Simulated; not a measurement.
**Run report: C$_{3}$H$_{5}$AlF$_{2}$, nudged elastic band**

System: C$_{3}$H$_{5}$AlF$_{2}$.
Method: RKS PBE0/def2-SVP.

It belongs to a series of runs on one base structure; here: band between the two ends. Figures and captions count atoms from 1; the log counts them from 0 in places.

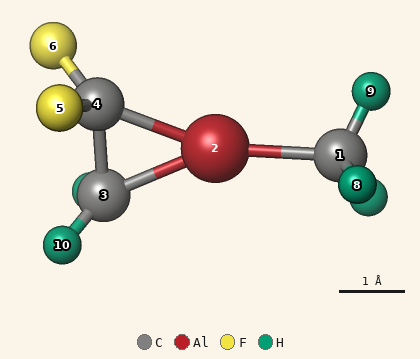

Figure 1. The structure as given in the input (ball-and-stick view, seen at a tilt; atoms are numbered from 1 in the order of the input). Sticks mark near contacts.

## Input file
```yaml
crystal:
  periodic: [false, false, false]
  atoms:
    - { symbol: C, position_ang: [-1.201712, -1.285268, 1.470798] }
    - { symbol: Al, position_ang: [-0.190765, -0.154426, 0.255527] }
    - { symbol: C, position_ang: [1.134299, 0.133213, -1.126573] }
    - { symbol: C, position_ang: [0.417626, 1.432576, -0.703822] }
    - { symbol: F, position_ang: [-0.387563, 1.889865, -1.707329] }
    - { symbol: F, position_ang: [1.239605, 2.445467, -0.345159] }
    - { symbol: H, position_ang: [-0.615879, -2.165889, 1.778178] }
    - { symbol: H, position_ang: [-2.108247, -1.65593, 0.962452] }
    - { symbol: H, position_ang: [-1.524205, -0.740898, 2.371379] }
    - { symbol: H, position_ang: [1.137766, -0.080999, -2.205771] }
    - { symbol: H, position_ang: [2.164475, 0.125288, -0.72908] }
basis:
  gaussian: { orbitals: def2-SVP }
hamiltonian:
  xc: pbe0
neb:
  order_check: false
  images: 5
  f_tol: 0.05
  max_iterations: 53
  initial_path: idpp
  final_atoms:
    - { symbol: C, position_ang: [-1.21639644, -1.28431313, 1.46285098] }
    - { symbol: Al, position_ang: [-0.21112607, -0.15588425, 0.24016921] }
    - { symbol: C, position_ang: [1.27971208, 0.19315483, -0.94601633] }
    - { symbol: C, position_ang: [0.28671757, 1.37477496, -0.864426] }
    - { symbol: F, position_ang: [-0.34954808, 1.57087373, -2.05297308] }
    - { symbol: F, position_ang: [0.85267856, 2.55066105, -0.50140819] }
    - { symbol: H, position_ang: [-1.91711363, -1.91671199, 0.89157356] }
    - { symbol: H, position_ang: [-1.80885423, -0.69700368, 2.18065229] }
    - { symbol: H, position_ang: [-0.54876605, -1.9584942, 2.02242385] }
    - { symbol: H, position_ang: [1.46725066, -0.18174752, -1.96340902] }
    - { symbol: H, position_ang: [2.23084561, 0.44768919, -0.44883727] }
```

Command:
```bash
dft run input.yaml --threads 2 --pin off --max-ram 3072MiB --backend cpu --events-out ev --progress --plain --runs-dir out
```

## What the program printed
```
Engine: dft, x86_64-unknown-linux-gnu
Functional definition: PBE0
  parameter a = 0.25
  parameter kappa = 0.804
  parameter beta = 0.06672455060314922
  exchange = (1 - a)*pbe_x(kappa = kappa, mu = beta*pi^2/3) + a*exact_x
  correlation = pbe_c(beta = beta)
1212 factors; integrals over basis functions are off by at most 3.9e-4 eV
mean field evaluation 1: about -15191.4059 eV, gradient 6.2e1 eV
mean field evaluation 2: about -15188.1460 eV, gradient 6.8e1 eV
mean field evaluation 4: about -15200.7094 eV, gradient 3.6e0 eV
mean field evaluation 8: about -15200.7758 eV, gradient 1.7e-1 eV
mean field evaluation 16: about -15200.7759 eV, gradient 2.2e-5 eV
mean field -15200.77590265 eV, -558.6182109664 hartree, gradient 2.2e-5 eV, S^2 0.000000; 0 other end points of the search recorded, 0 dependent functions left out
the calculation of the forces begins
reference -15200.77593128 eV, -558.6182120186 hartree; 27, 27 occupied and 86, 86 virtual orbitals, 1212 factors
1212 factors; integrals over basis functions are off by at most 4.2e-4 eV
mean field evaluation 32: about -15200.7754 eV, gradient 2.2e-4 eV
mean field -15200.77537028 eV, -558.6181914022 hartree, gradient 2.4e-5 eV, S^2 0.000000; 0 other end points of the search recorded, 0 dependent functions left out
[... from here on the field's lines of each further geometry are left out, up to the last ...]
NEB iter   1: max|band force component| = 2.154e-1 eV/Å  barrier→ = 0.0048 eV  barrier← = 0.0043 eV  CI = image 3  Δτ_max = 0.0271 Å  (196 SCF iters)
NEB iter   2: max|band force component| = 9.173e-2 eV/Å  barrier→ = 0.0011 eV  barrier← = 0.0005 eV  CI = image 3  Δτ_max = 0.0252 Å  (141 SCF iters)
NEB iter   3: max|band force component| = 6.049e-2 eV/Å  barrier→ = 0.0004 eV  barrier← = -0.0001 eV  CI = image 5  Δτ_max = 0.0104 Å  (142 SCF iters)
the calculation of the forces begins
reference -15200.77584577 eV, -558.6182088759 hartree; 27, 27 occupied and 86, 86 virtual orbitals, 1212 factors
1212 factors; integrals over basis functions are off by at most 9.3e-4 eV
mean field evaluation 320: about -15200.7756 eV, gradient 2.4e-5 eV
mean field -15200.77559631 eV, -558.6181997085 hartree, gradient 1.7e-5 eV, S^2 0.000000; 1 other end points of the search recorded, 0 dependent functions left out
the calculation of the forces begins
reference -15200.77562475 eV, -558.6182007538 hartree; 27, 27 occupied and 86, 86 virtual orbitals, 1212 factors
NEB iter   4: max|band force component| = 4.151e-2 eV/Å  barrier→ = 0.0003 eV  barrier← = -0.0002 eV  CI = image 5  Δτ_max = 0.0000 Å  (285 SCF iters)
```

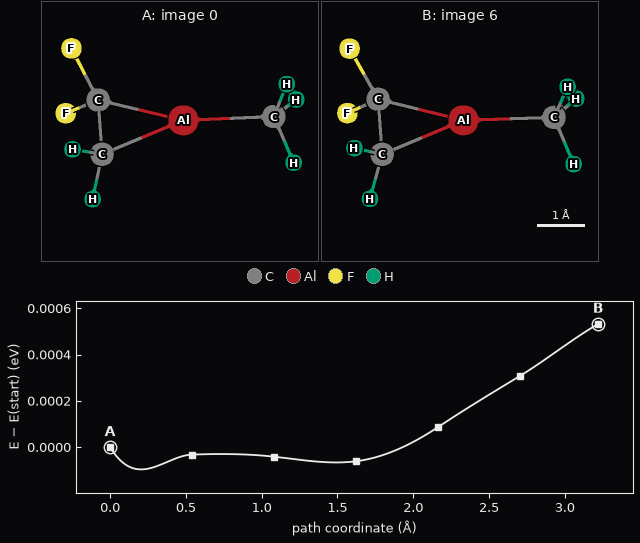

Figure 2. Images of the last band (counted from 0; ball-and-stick, seen at a tilt) above the energy along the path; the line is a cubic interpolation that uses the forces. No image lies above both ends; the end is 0.001 eV above the start. The path is 3.22 Å long. The band converged in 4 iterations.

```
Total energy: -15200.77562475 eV, -558.6182007538 hartree
Atom 0 at    -1.285020    -1.288541     1.398115 Å, force     0.021354     0.007566    -0.003395 eV/Å
Atom 1 at    -0.239542    -0.158153     0.210967 Å, force    -0.010790    -0.003094     0.002937 eV/Å
Atom 2 at     1.398224     0.300247    -0.715801 Å, force    -0.002091    -0.000249    -0.015552 eV/Å
Atom 3 at     0.243262     1.281793    -1.015059 Å, force    -0.003656     0.009674     0.019840 eV/Å
Atom 4 at    -0.160337     1.188719    -2.313692 Å, force     0.006403    -0.004201    -0.004581 eV/Å
Atom 5 at     0.533958     2.580646    -0.766761 Å, force     0.003339    -0.004583    -0.006213 eV/Å
Atom 6 at    -1.447762    -2.274886     0.932930 Å, force    -0.005509    -0.005196    -0.000451 eV/Å
Atom 7 at    -2.266490    -0.854932     1.639661 Å, force    -0.007772    -0.001090     0.002075 eV/Å
Atom 8 at    -0.738597    -1.462175     2.339718 Å, force    -0.002777    -0.000925     0.002295 eV/Å
Atom 9 at     1.863826    -0.154317    -1.603201 Å, force     0.003797     0.001726    -0.000471 eV/Å
Atom 10 at     2.163878     0.784599    -0.086277 Å, force    -0.002298     0.000373     0.003516 eV/Å
Dipole moment:    -0.161837    -0.577448     0.534417 e Å
this run last wrote the band of iteration 4 to [file]
```

## The last band as extended XYZ (Å, eV, eV/Å)
```
11
Properties=species:S:1:pos:R:3:forces:R:3 image=0 energy=-15200.77590
C    -1.2017   -1.2853    1.4708   -0.0041   0.0039  -0.0013
Al   -0.1908   -0.1544    0.2555    0.0008   0.0005  -0.0052
C     1.1343    0.1332   -1.1266    0.0065   0.0000   0.0062
C     0.4176    1.4326   -0.7038   -0.0040  -0.0010  -0.0110
F    -0.3876    1.8899   -1.7073    0.0061  -0.0018   0.0089
F     1.2396    2.4455   -0.3452   -0.0006  -0.0028  -0.0016
H    -0.6159   -2.1659    1.7782    0.0016   0.0023   0.0037
H    -2.1082   -1.6559    0.9625    0.0011   0.0036   0.0027
H    -1.5242   -0.7409    2.3714   -0.0012  -0.0096   0.0006
H     1.1378   -0.0810   -2.2058    0.0004   0.0032  -0.0002
H     2.1645    0.1253   -0.7291   -0.0066   0.0017  -0.0027
11
Properties=species:S:1:pos:R:3:forces:R:3 image=1 energy=-15200.77593
C    -1.2148   -1.2916    1.4558    0.0050   0.0150  -0.0074
Al   -0.1940   -0.1665    0.2425   -0.0055  -0.0007   0.0038
C     1.2077    0.1513   -1.0542    0.0039   0.0042  -0.0126
C     0.3666    1.4115   -0.7607   -0.0105  -0.0015   0.0225
F    -0.3861    1.7582   -1.8448    0.0026  -0.0024  -0.0081
F     1.0834    2.4993   -0.3951    0.0049   0.0008  -0.0035
H    -0.7399   -2.2742    1.5977   -0.0015  -0.0088   0.0045
H    -2.2257   -1.4590    1.0477   -0.0025  -0.0039  -0.0005
H    -1.3388   -0.8129    2.4399    0.0013  -0.0011   0.0017
H     1.3015   -0.1197   -2.1164    0.0026  -0.0017  -0.0013
H     2.2055    0.2466   -0.5919   -0.0002   0.0000   0.0008
11
Properties=species:S:1:pos:R:3:forces:R:3 image=2 energy=-15200.77594
C    -1.2348   -1.2968    1.4342    0.0125   0.0266   0.0051
Al   -0.2048   -0.1751    0.2256   -0.0144  -0.0027   0.0041
C     1.2716    0.1774   -0.9750    0.0084   0.0076  -0.0215
C     0.3237    1.3860   -0.8203   -0.0133  -0.0008   0.0385
F    -0.3595    1.6232   -1.9770    0.0042  -0.0031  -0.0185
F     0.9325    2.5395   -0.4598    0.0061   0.0005  -0.0049
H    -0.8920   -2.3421    1.4169   -0.0037  -0.0153   0.0032
H    -2.3044   -1.2740    1.1700   -0.0055  -0.0059  -0.0042
H    -1.1522   -0.9224    2.4680    0.0019  -0.0041  -0.0019
H     1.4615   -0.1448   -2.0098    0.0044  -0.0008  -0.0023
H     2.2238    0.3722   -0.4521   -0.0006  -0.0020   0.0022
11
Properties=species:S:1:pos:R:3:forces:R:3 image=3 energy=-15200.77596
C    -1.2575   -1.2962    1.4146    0.0213   0.0232   0.0184
Al   -0.2224   -0.1733    0.2119   -0.0180  -0.0032   0.0021
C     1.3228    0.2096   -0.8893    0.0064   0.0090  -0.0243
C     0.2901    1.3577   -0.8848   -0.0135   0.0042   0.0416
F    -0.3078    1.4855   -2.1040    0.0092  -0.0048  -0.0200
F     0.7930    2.5675   -0.5456    0.0052  -0.0029  -0.0065
H    -1.0631   -2.3652    1.2399   -0.0054  -0.0148  -0.0009
H    -2.3381   -1.1099    1.3183   -0.0083  -0.0042  -0.0054
H    -0.9801   -1.0720    2.4590   -0.0011  -0.0041  -0.0059
H     1.6098   -0.1612   -1.8848    0.0053   0.0009  -0.0029
H     2.2187    0.5006   -0.3145   -0.0012  -0.0034   0.0038
11
Properties=species:S:1:pos:R:3:forces:R:3 image=4 energy=-15200.77582
C    -1.2756   -1.2916    1.4030    0.0294   0.0154   0.0112
Al   -0.2361   -0.1636    0.2087   -0.0175  -0.0055   0.0028
C     1.3636    0.2501   -0.8010    0.0015   0.0056  -0.0207
C     0.2641    1.3244   -0.9508   -0.0080   0.0089   0.0312
F    -0.2401    1.3401   -2.2176    0.0097  -0.0046  -0.0135
F     0.6629    2.5828   -0.6516    0.0035  -0.0045  -0.0067
H    -1.2487   -2.3422    1.0733   -0.0069  -0.0105  -0.0023
H    -2.3249   -0.9702    1.4774   -0.0116  -0.0023  -0.0019
H    -0.8395   -1.2576    2.4160   -0.0033  -0.0015  -0.0024
H     1.7424   -0.1670   -1.7461    0.0049   0.0019  -0.0023
H     2.1973    0.6375   -0.1907   -0.0018  -0.0029   0.0047
11
Properties=species:S:1:pos:R:3:forces:R:3 image=5 energy=-15200.77560
C    -1.2850   -1.2885    1.3981    0.0214   0.0076  -0.0034
Al   -0.2395   -0.1582    0.2110   -0.0108  -0.0031   0.0029
C     1.3982    0.3002   -0.7158   -0.0021  -0.0002  -0.0156
C     0.2433    1.2818   -1.0151   -0.0037   0.0097   0.0198
F    -0.1603    1.1887   -2.3137    0.0064  -0.0042  -0.0046
F     0.5340    2.5806   -0.7668    0.0033  -0.0046  -0.0062
H    -1.4478   -2.2749    0.9329   -0.0055  -0.0052  -0.0005
H    -2.2665   -0.8549    1.6397   -0.0078  -0.0011   0.0021
H    -0.7386   -1.4622    2.3397   -0.0028  -0.0009   0.0023
H     1.8638   -0.1543   -1.6032    0.0038   0.0017  -0.0005
H     2.1639    0.7846   -0.0863   -0.0023   0.0004   0.0035
11
Properties=species:S:1:pos:R:3:forces:R:3 image=6 energy=-15200.77537
C    -1.2731   -1.2809    1.4166    0.0008  -0.0004   0.0009
Al   -0.2259   -0.1579    0.2245    0.0001  -0.0005   0.0041
C     1.3723    0.2512   -0.7904   -0.0071  -0.0025  -0.0038
C     0.2650    1.3167   -0.9569    0.0072   0.0104   0.0067
F    -0.2174    1.3357   -2.2308   -0.0037  -0.0035  -0.0010
F     0.6557    2.5757   -0.6456   -0.0017  -0.0026  -0.0048
H    -1.8219   -2.0353    0.8275   -0.0011  -0.0009  -0.0013
H    -2.0144   -0.7033    1.9893    0.0000  -0.0003  -0.0005
H    -0.6254   -1.8245    2.1225   -0.0008   0.0004  -0.0007
H     1.7348   -0.1877   -1.7321    0.0056   0.0015  -0.0015
H     2.2156    0.6532   -0.2040    0.0007  -0.0015   0.0019
```

## Key numbers

```csv
quantity,value
outcome,converged
"highest image above the start",0.000 eV
"highest image above the end",0.000 eV
hardware,"2 threads of Intel Xeon @ 2.50GHz (Skylake/Cascade Lake), 16 GiB of memory available, shared host"
wall time,1.8 min (CPU time 3.5 min)
peak memory,0.28 GiB
```

## Notes

Whether the highest image is a saddle point, and of what order, was not checked.
